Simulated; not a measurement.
# States layer by layer in Ba/Cu(110)

The density of states of Ba/Cu(110), projected onto the atoms of each layer (PBE, 6 × 6 k-points in the plane). Symbols along the top name the layers, the dashed line is the Fermi level. The brightest or darkest 1 % of values share one colour.

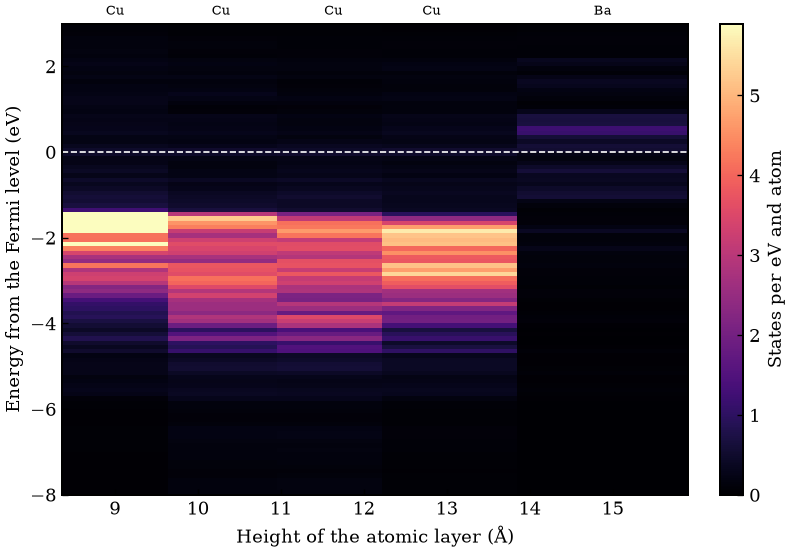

Within 1 eV of the Fermi level the Ba layer at 14.9 Å (one atom a cell, where full layers have four) has the most states, 0.53 per eV and atom, and the Cu layer at 10.3 Å the fewest, 0.26. There is one Ba atom to 36.9 Å² of surface. Ba sits on the upper face alone, in hollows; whether it would rather sit elsewhere isn't told here. The lower face is bare. Only some of the empty bands were computed, so the map stops below the last of them and may lack states near its top.

Run time: 9.1 min on 4 threads of Intel Xeon Platinum 8488C (Sapphire Rapids), shared host (relaxation of atoms and DOS, PBE, BaCu16, 17 atoms, k-mesh 6×6×1, cutoff 420 eV).
